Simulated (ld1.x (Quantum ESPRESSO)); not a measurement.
**Pseudopotential generation for dysprosium: PAW, LDA (PW92)**

Do these settings give a usable potential? It is generated, then checked for transferability, scattering, ghosts and hardness.

Program: ld1.x (Quantum ESPRESSO) 7.5. Reference atom: LDA (PW92), scalar-relativistic, spherical and spin-unpolarised. All values are calculated.

### 1 Settings

The settings as typed:

```json
{
  "element": "dysprosium (Dy, Z = 66)",
  "type": "PAW",
  "frozen core": "[Kr]",
  "valence charge": "30",
  "reference configuration": "4d10 4f9 5s2 5p6 5d0 6s0 6p0 (charge +3)",
  "partial waves": "5s (bound): rcut 1.60, rcutus 1.85 bohr; 6s (bound, empty): rcut 1.60, rcutus 1.85 bohr; 5p (bound): rcut 2.00, rcutus 2.35 bohr; 6p (bound, empty): rcut 2.00, rcutus 2.35 bohr; 4d (bound): rcut 0.80, rcutus 1.05 bohr; 5d (bound, empty): rcut 0.80, rcutus 1.05 bohr; 4f (bound): rcut 1.10, rcutus 1.15 bohr; 4f channel at -0.3 Ry: rcut 1.10, rcutus 1.15 bohr",
  "local potential": "all-electron potential smoothed inside 0.85 bohr (lloc = -2)",
  "core correction": "Bessel-smoothed model core inside 1.05 bohr",
  "augmentation charge": "BESSEL, radius 0.60 bohr"
}
```

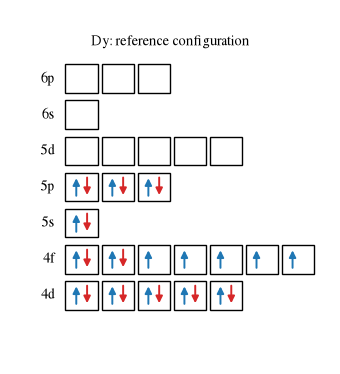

The outer shells as boxes. The arrows follow Hund's rule for the drawing; the calculation itself is spin-unpolarised.

The nodes and maxima of the atom's own shells, from an earlier all-electron run, set the scale for the radii.

All-electron outer shells of the reference configuration (LDA (PW92), scalar-relativistic, ld1.x):

| shell | level (eV) | outermost node (bohr) | outermost maximum (bohr) |
| --- | --- | --- | --- |
| 4s | -425.51 | 0.28 | 0.50 |
| 4p | -323.95 | 0.28 | 0.51 |
| 4d | -185.61 | 0.26 | 0.53 |
| 5s | -78.58 | 0.63 | 1.14 |
| 5p | -53.88 | 0.67 | 1.30 |
| 4f | -35.03 | – | 0.53 |
| 5d | -25.07 | 0.75 | 1.75 |
| 6s | -23.09 | 1.50 | 2.75 |
| 6p | -17.28 | 1.75 | 3.27 |

### 2 Generation

The input, Dy.in:

```
 &input
   title='Dy', zed=66., rel=1, dft='PW', iswitch=3,
   config='[Xe] 4f9 5d0 6s0 6p0',
   nld=4, rlderiv=2.55, eminld=-16.0, emaxld=5.0, deld=0.04
 /
 &inputp
   pseudotype=3, lpaw=.true., tm=.true., lloc=-2, rcloc=0.85,
   nlcc=.true., new_core_ps=.true., rcore=1.05,
   which_augfun='BESSEL', rmatch_augfun=0.60,
   file_pseudopw='Dy.UPF', file_wfcaegen='ae.wfc', file_wfcncgen='nc.wfc', file_beta='beta', file_chi='chi', file_wfcusgen='us.wfc'
 /
8
5S  1  0   2.00   0.00  1.60  1.85  0.0
6S  2  0   0.00   0.00  1.60  1.85  0.0
5P  2  1   6.00   0.00  2.00  2.35  0.0
6P  3  1   0.00   0.00  2.00  2.35  0.0
4D  3  2  10.00   0.00  0.80  1.05  0.0
5D  4  2   0.00   0.00  0.80  1.05  0.0
4F  4  3   9.00   0.00  1.10  1.15  0.0
4F  4  3   0.00  -0.30  1.10  1.15  0.0
 &test
   configts(1)='4d10 4f9 5s2 5p6 5d0 6s0 6p0'
 /
```

The run is started by

```console
$ ld1.x < Dy.in > Dy.out
```

Output in Dy.out (without the banner and most projector matrices):

```text
     Program LD1 v.7.5
     --------------------------- All-electron run ----------------------------

     Dy
     scalar relativistic calculation

     atomic number is 66.00
     dft =PW   lsd =0 sic =0 latt =0  beta=0.20 tr2=1.0E-14
     Exchange-correlation= PW
                           (   1   4   0   0   0   0   0)
     mesh =1265 r(mesh) = 100.51885 a.u. xmin = -7.00 dx = 0.01250
     1 Ry =  13.60569312 eV, c = 137.03599908

     n l     nl                  e(Ry)          e(Ha)          e(eV)
     1 0     1S 1( 2.00)     -3942.8875     -1971.4437    -53645.7172
     2 0     2S 1( 2.00)      -658.6784      -329.3392     -8961.7762
     2 1     2P 1( 6.00)      -584.9365      -292.4682     -7958.4665
     3 0     3S 1( 2.00)      -148.4940       -74.2470     -2020.3639
     3 1     3P 1( 6.00)      -125.8590       -62.9295     -1712.3985
     4 0     4S 1( 2.00)       -31.2743       -15.6372      -425.5091
     4 1     4P 1( 6.00)       -23.8099       -11.9049      -323.9498
     3 2     3D 1(10.00)       -96.6940       -48.3470     -1315.5894
     5 0     5S 1( 2.00)        -5.7756        -2.8878       -78.5816
     5 1     5P 1( 6.00)        -3.9599        -1.9799       -53.8771
     4 2     4D 1(10.00)       -13.6424        -6.8212      -185.6141
     4 3     4F 1( 9.00)        -2.5747        -1.2873       -35.0304
     5 2     5D 1( 0.00)        -1.8424        -0.9212       -25.0676
     6 0     6S 1( 0.00)        -1.6970        -0.8485       -23.0886
     6 1     6P 1( 0.00)        -1.2697        -0.6348       -17.2751

     final scf error:  1.3E-15 reached in  24 iterations

     Etot =  -24295.452752 Ry,  -12147.726376 Ha, -330556.474426 eV

     Ekin =   26208.236508 Ry,   13104.118254 Ha,  356581.223221 eV
     Encl =  -59325.090442 Ry,  -29662.545221 Ha, -807158.975044 eV
     Eh   =    9329.487926 Ry,    4664.743963 Ha,  126934.149717 eV
     Exc  =    -508.086744 Ry,    -254.043372 Ha,   -6912.872321 eV

     normalization and overlap integrals

     s(1S/1S) =  1.000000  <r> =   0.0211  <r2> =    0.0006  r(max) =   0.0134
     s(2S/2S) =  1.000000  <r> =   0.0898  <r2> =    0.0095  r(max) =   0.0760
     s(2P/2P) =  1.000000  <r> =   0.0795  <r2> =    0.0077  r(max) =   0.0614
     s(3S/3S) =  1.000000  <r> =   0.2348  <r2> =    0.0630  r(max) =   0.2145
     s(3P/3P) =  1.000000  <r> =   0.2336  <r2> =    0.0632  r(max) =   0.2118
     s(4S/4S) =  1.000000  <r> =   0.5297  <r2> =    0.3168  r(max) =   0.4955
     s(4P/4P) =  1.000000  <r> =   0.5611  <r2> =    0.3583  r(max) =   0.5145
     s(3D/3D) =  1.000000  <r> =   0.2122  <r2> =    0.0529  r(max) =   0.1734
     s(5S/5S) =  1.000000  <r> =   1.2732  <r2> =    1.8213  r(max) =   1.1449
     s(5P/5P) =  1.000000  <r> =   1.4782  <r2> =    2.4703  r(max) =   1.2974
     s(4D/4D) =  1.000000  <r> =   0.6080  <r2> =    0.4291  r(max) =   0.5341
     s(4F/4F) =  1.000000  <r> =   0.8050  <r2> =    0.8403  r(max) =   0.5341
     s(5D/5D) =  1.000000  <r> =   2.1026  <r2> =    5.0758  r(max) =   1.7513
     s(6S/6S) =  1.000000  <r> =   2.9949  <r2> =    9.9940  r(max) =   2.7465
     s(6P/6P) =  1.000000  <r> =   3.5685  <r2> =   14.2374  r(max) =   3.2718

     ------------------------ End of All-electron run ------------------------

     --------------------- Generating PAW atomic setup --------------------

      Generating local potential from pseudized AE potential:
      Matching radius rcloc =   0.8500
      Enforcing V''(0)=0 (lloc=-2)

      Local pseudo, rcloc= 0.848 Estimated cut-off energy=    43.64 Ry

      Computing core charge for nlcc:

       r > 1.06 : true rho core
      Core charge pseudized with two Bessel functions
      Integrated core pseudo-charge :   5.25
      Wfc-us  5S rcutus= 1.841  Estimated cut-off energy=    15.84 Ry
      Wfc-us  6S rcutus= 1.841  Estimated cut-off energy=    31.22 Ry
      Wfc-us  5P rcutus= 2.364  Estimated cut-off energy=    15.40 Ry
      Wfc-us  6P rcutus= 2.364  Estimated cut-off energy=    28.95 Ry
      Wfc-us  4D rcutus= 1.062  Estimated cut-off energy=   109.28 Ry
      Wfc-us  5D rcutus= 1.062  Estimated cut-off energy=    87.62 Ry
      Wfc-us  4F rcutus= 1.145  Estimated cut-off energy=   120.88 Ry
      Wfc-us  4F rcutus= 1.145  Estimated cut-off energy=   172.33 Ry

     Required augmentation: BESSEL   radius:    0.600000
     Suggested rho cutoff for augmentation: 422.06 Ry

     Estimated PAW energy =-1349.934639 Ryd

     The PAW screened D coefficients
    24.85805    12.35946     0.00000     0.00000     0.00000     0.00000
     0.00000     0.00000
    12.35946     6.23907     0.00000     0.00000     0.00000     0.00000
     0.00000     0.00000
     0.00000     0.00000     2.25700     4.45057     0.00000     0.00000
     0.00000     0.00000
     0.00000     0.00000     4.45057     4.95038     0.00000     0.00000
     0.00000     0.00000
     0.00000     0.00000     0.00000     0.00000   -10.54817    -1.83402
     0.00000     0.00000
     0.00000     0.00000     0.00000     0.00000    -1.83402     0.05282
     0.00000     0.00000
     0.00000     0.00000     0.00000     0.00000     0.00000     0.00000
    -3.61142    -1.96607
     0.00000     0.00000     0.00000     0.00000     0.00000     0.00000
    -1.96607    -1.20460

     The PAW descreened D coefficients (US)
   -28.28674   -12.64529     0.00000     0.00000     0.00000     0.00000
     0.00000     0.00000
   -12.64529    -6.08809     0.00000     0.00000     0.00000     0.00000
     0.00000     0.00000
     0.00000     0.00000     8.60585   -17.12091     0.00000     0.00000
     0.00000     0.00000
     0.00000     0.00000   -17.12091   -23.71463     0.00000     0.00000
     0.00000     0.00000
     0.00000     0.00000     0.00000     0.00000    18.59025     6.92398
     0.00000     0.00000
     0.00000     0.00000     0.00000     0.00000     6.92398     1.89930
     0.00000     0.00000
     0.00000     0.00000     0.00000     0.00000     0.00000     0.00000
    24.81208    14.75518
     0.00000     0.00000     0.00000     0.00000     0.00000     0.00000
    14.75518     8.76065

     ------------------- End of pseudopotential generation -------------------

     [... the all-electron block is printed once more ...]


     Computing logarithmic derivative in   2.56412
     Computing logarithmic derivative in   2.56412
     Computing the partial wave expansion
     R is outside the sphere for l=    0 j= 0.00
     R is outside the sphere for l=    0 j= 0.00
     R is outside the sphere for l=    1 j= 0.00
     R is outside the sphere for l=    1 j= 0.00
     R is outside the sphere for l=    2 j= 0.00
     R is outside the sphere for l=    2 j= 0.00
     R is outside the sphere for l=    3 j= 0.00
     R is outside the sphere for l=    3 j= 0.00

     ---------------------- Testing the pseudopotential ----------------------

     Dy
     scalar relativistic calculation

     atomic number is 66.00   valence charge is 30.00
     dft = SLA  PW   NOGX NOGC   lsd =0 sic =0 latt =0  beta=0.20 tr2=1.0E-14
     mesh =1265 r(mesh) = 100.51885 xmin = -7.00 dx = 0.01250

     n l     nl             e AE (Ry)        e PS (Ry)    De AE-PS (Ry)
     3 2     4D   1(10.00)      -13.64238      -13.64239        0.00001
     4 3     4F   1( 9.00)       -2.57469       -2.57469        0.00000
     1 0     5S   1( 2.00)       -5.77564       -5.77564       -0.00000
     2 1     5P   1( 6.00)       -3.95989       -3.95989        0.00000
     4 2     5D   1( 0.00)       -1.84244       -1.84235       -0.00009
     2 0     6S   1( 0.00)       -1.69698       -1.69698       -0.00001
     3 1     6P   1( 0.00)       -1.26969       -1.26969       -0.00000

     eps = 2.7E-15  iter =  8

     Etot =  -24295.452752 Ry,  -12147.726376 Ha, -330556.474426 eV
     Etotps = -1349.934642 Ry,    -674.967321 Ha,  -18366.796470 eV

     Ekin =    1318.485764 Ry,     659.242882 Ha,   17938.912695 eV
     Encl =   -2910.383018 Ry,   -1455.191509 Ha,  -39597.778212 eV
     Ehrt =     750.049348 Ry,     375.024674 Ha,   10204.941259 eV
     Ecxc =    -508.086736 Ry,    -254.043368 Ha,   -6912.872212 eV
     (Ecc =     -10.723188 Ry,      -5.361594 Ha,    -145.896411 eV)

     ---------------------- End of pseudopotential test ----------------------
```

Run time: 2.4 s. Hardware: 1 thread of Neoverse-V2, shared host. This counts the later configuration tests of the new file too.

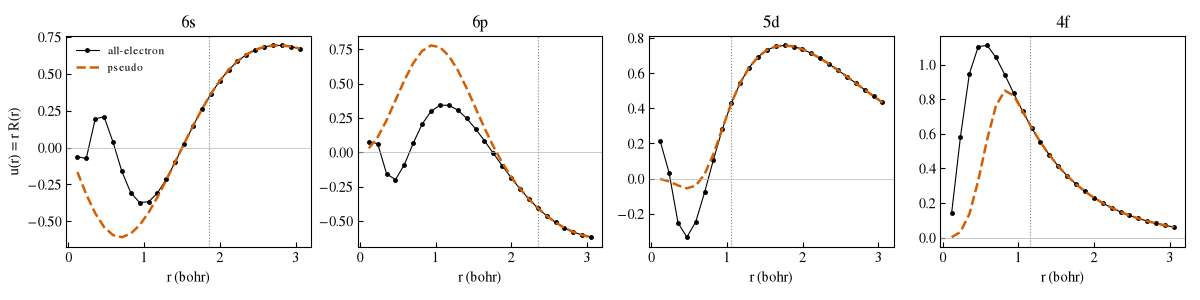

All-electron and pseudo partial waves (6s, 6p, 5d, 4f), with the matching radii dotted. The curves join 26 sampled radii, too few to resolve the innermost nodes.

(Part 1 of 2 ends here.)
